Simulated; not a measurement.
# Structure of LiF

LiF in the cubic space group F4̄3m, with a = 4.310 Å. This is the relaxed structure, by PBEsol.

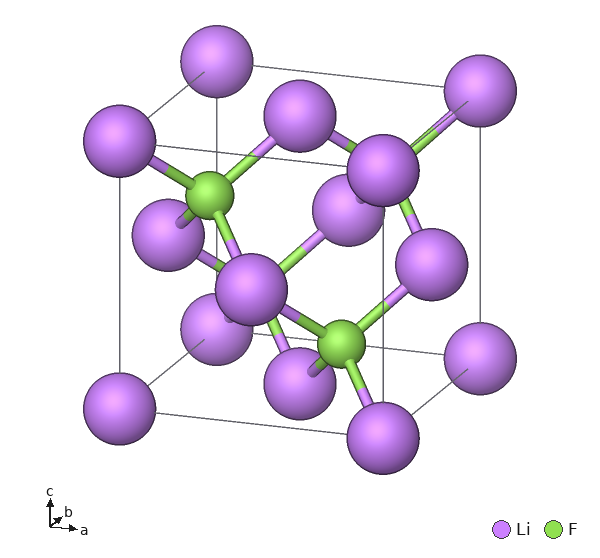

The picture shows more atoms than one cell owns: a corner is shared by eight cells, an edge by four and a face by two. That gives:

| element | place | drawn | share of each | atoms |
| --- | --- | --- | --- | --- |
| Li | at a corner | 8 | 1/8 | 1 |
| Li | on a face | 6 | 1/2 | 3 |
| F | inside | 4 | 1 | 4 |

So the cell holds 4 Li and 4 F, which is four formula units of LiF.

Its volume is 80.06 Å³ and the atoms in it weigh 103.75 u, so the density is 103.75 × 1.6605 / 80.06 = 2.15 g/cm³.

This arrangement was built for the calculation; it isn't taken from a measured crystal.

Cost of the run (cell relaxation, PBEsol, LiF, 2 atoms, k-mesh 8×8×8, cutoff 420 eV): 2.8 s of wall time on 4 threads of Arm Neoverse V1, shared host.
